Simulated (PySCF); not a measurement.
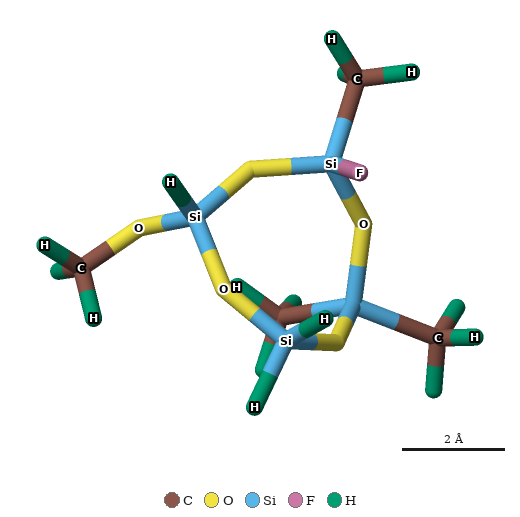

The structure (stick view, seen at a tilt). Bond lengths as drawn: C–H 1.08 to 1.09 Å, C–O 1.40 Å, C–Si 1.88 to 1.90 Å, F–Si 1.62 Å, H–Si 1.45 to 1.46 Å and O–Si 1.61 to 1.64 Å.

**Run report: C4H15FO5Si4, NMR shielding calculation**

System: C4H15FO5Si4.
Method: GIAO B97-2/6-31G* NMR shielding, non-relativistic, gas phase (PySCF 2.14.0).

The geometry comes from this level: GFN2-xTB. Figures and captions count atoms from 1; the log counts them from 0 in places.

Input:
```
{"job": {"xc": "B97-2", "basis": "6-31G*", "kind": "nmr", "pop": false}, "charge": 0, "multiplicity": 1}
C      2.773536    -2.177091     1.877964
O      2.212799    -0.927885     1.593592
Si     2.231279    -0.181196     0.163158
O      1.607483    -1.136568    -0.980737
Si     0.490752    -1.423039    -2.120917
O     -0.992769    -0.995766    -1.639442
Si    -1.800490    -0.205801    -0.466213
C     -3.572695     0.036708    -1.077961
C     -1.613139    -1.143537     1.171676
O     -1.170954     1.301753    -0.298106
Si     0.251968     2.045528    -0.274491
C      0.119957     3.750173     0.504230
F      0.706005     2.185949    -1.818413
O      1.390090     1.166820     0.449535
H      3.863907    -2.124573     1.846347
H      2.456096    -2.470260     2.878895
H      2.442525    -2.924439     1.155214
H      3.550631     0.204174    -0.311202
H      0.817305    -0.649630    -3.308130
H      0.451346    -2.878414    -2.230968
H     -4.101666     0.735192    -0.438436
H     -4.117599    -0.900488    -1.074022
H     -3.596515     0.426276    -2.090612
H     -0.603847    -1.016855     1.554913
H     -2.304036    -0.779416     1.925707
H     -1.790015    -2.207171     1.042357
H      1.097601     4.212445     0.580706
H     -0.508433     4.394106    -0.101184
H     -0.311028     3.710958     1.497397
```

The first line tells a small driver script what to run in PySCF; the rest is the geometry in Å.

Run as:
```bash
OMP_NUM_THREADS=1 python <driver script> task.json out
```

What the program printed:
```
coarse grid: 26656 points
cycle   1  E = -1795.2940046205  dE =  2.125e+00  |g| = 1.600e+00  |ddm| = 5.097e+00
cycle   2  E = -1794.8107653332  dE =  4.832e-01  |g| = 2.251e+00  |ddm| = 2.852e+00
cycle   3  E = -1795.7663770752  dE = -9.556e-01  |g| = 1.684e-01  |ddm| = 1.826e+00
cycle   4  E = -1795.7720659922  dE = -5.689e-03  |g| = 6.360e-02  |ddm| = 1.903e-01
cycle   5  E = -1795.7728844584  dE = -8.185e-04  |g| = 1.739e-02  |ddm| = 5.337e-02
cycle   6  E = -1795.7729400316  dE = -5.557e-05  |g| = 3.600e-03  |ddm| = 1.453e-02
cycle   7  E = -1795.7729426372  dE = -2.606e-06  |g| = 8.619e-04  |ddm| = 3.347e-03
final grid: 240760 points
cycle   8  E = -1795.6478713404  dE = -3.972e-05  |g| = 1.133e-02  |ddm| = 2.782e-02
cycle   9  E = -1795.6478435270  dE =  2.781e-05  |g| = 1.690e-02  |ddm| = 2.016e-02
cycle  10  E = -1795.6478955467  dE = -5.202e-05  |g| = 8.277e-04  |ddm| = 1.205e-02
cycle  11  E = -1795.6478957009  dE = -1.542e-07  |g| = 1.637e-04  |ddm| = 7.581e-04
cycle  12  E = -1795.6478957047  dE = -3.787e-09  |g| = 9.825e-05  |ddm| = 1.891e-04
cycle  13  E = -1795.6478957065  dE = -1.790e-09  |g| = 1.796e-05  |ddm| = 7.880e-05
cycle  14  E = -1795.6478957066  dE = -6.912e-11  |g| = 3.303e-06  |ddm| = 1.712e-05
```

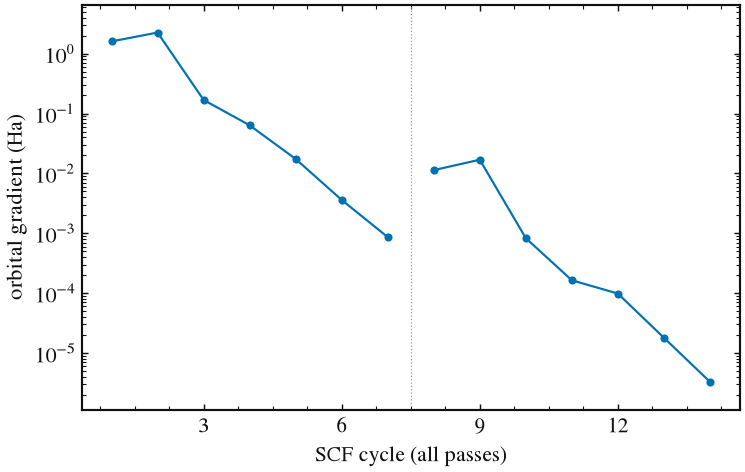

Convergence of the self-consistent field: orbital gradient against the SCF cycle. The dotted line marks the change from a coarse to the final integration grid. The first 7 cycles use a coarse grid, the final grid takes over at cycle 8, and the field converges after 14 cycles in all.

```
converged SCF energy = -1795.6478957066

GIAO shielding tensors (ppm)
atom      isotropic    diamagn.    paramagn.     s11        s22        s33       span
  0 C      146.662     241.189     -94.527    121.747    126.363    191.875     70.128
  1 O      301.824     398.342     -96.517    243.174    315.857    346.442    103.267
  2 Si     470.083     886.087    -416.004    454.699    461.972    493.577     38.878
  3 O      243.594     401.794    -158.200    193.363    258.965    278.455     85.093
  4 Si     444.286     884.789    -440.503    437.409    444.923    450.525     13.116
  5 O      239.606     401.709    -162.103    196.337    243.935    278.547     82.209
  6 Si     423.479     885.075    -461.596    402.426    408.810    459.202     56.776
  7 C      193.494     252.213     -58.720    187.372    189.458    203.651     16.279
  8 C      193.608     260.012     -66.405    188.253    190.206    202.365     14.111
  9 O      234.438     403.865    -169.426    196.204    228.380    278.731     82.527
 10 Si     458.630     885.448    -426.818    433.821    442.886    499.183     65.361
 11 C      198.441     252.341     -53.900    193.845    195.152    206.327     12.483
 12 F      324.770     473.007    -148.236    285.114    299.594    389.603    104.489
 13 O      238.957     401.654    -162.697    201.003    220.195    295.673     94.670
 14 H       28.702      26.899       1.803     24.050     26.160     35.895     11.845
 15 H       28.722      28.874      -0.152     24.430     26.437     35.299     10.868
 16 H       28.654      29.517      -0.863     23.642     27.530     34.792     11.150
 17 H       27.584      31.051      -3.467     23.716     24.584     34.454     10.738
 18 H       26.947      31.800      -4.853     23.922     24.236     32.684      8.762
 19 H       27.201      31.098      -3.896     23.109     24.731     33.764     10.654
 20 H       32.572      30.724       1.848     28.130     30.713     38.872     10.742
 21 H       32.601      29.845       2.756     28.160     30.312     39.330     11.170
 22 H       32.223      30.497       1.727     27.724     30.481     38.465     10.741
 23 H       31.807      39.493      -7.686     26.065     30.675     38.682     12.617
 24 H       32.461      33.974      -1.513     28.546     29.695     39.141     10.596
 25 H       32.405      34.428      -2.023     29.040     29.463     38.712      9.672
 26 H       32.515      29.504       3.010     27.530     30.276     39.738     12.209
 27 H       32.495      29.407       3.088     27.688     30.163     39.635     11.947
 28 H       32.437      32.144       0.293     27.622     30.922     38.767     11.145
```

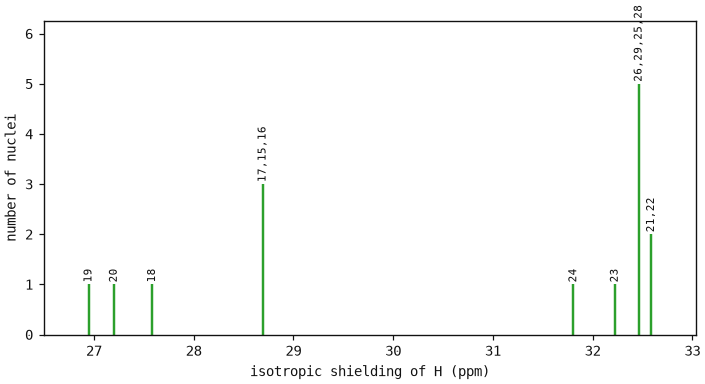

Isotropic shieldings of the hydrogen nuclei in this fixed geometry, labelled by atom number; shielding grows to the right, so chemical shift grows to the left. The least shielded is H19 (26.9 ppm), the most shielded H22 (32.6 ppm).

Key numbers:

- outcome: converged
- total energy: −1795.647896 hartree
- HOMO: −7.74 eV
- LUMO: 1.42 eV
- dipole moment: 1.78 D
- isotropic shielding, C: 146.7 to 198.4 ppm
- isotropic shielding, O: 234.4 to 301.8 ppm
- isotropic shielding, Si: 423.5 to 470.1 ppm
- isotropic shielding, F: 324.8 ppm
- isotropic shielding, H: 26.9 to 32.6 ppm
- hardware: 1 CPU thread, shared host
- wall time: 1.7 min
- peak memory: 1.7 GiB

Hardware used: one thread of Arm Neoverse V1. The machine was shared with other jobs.
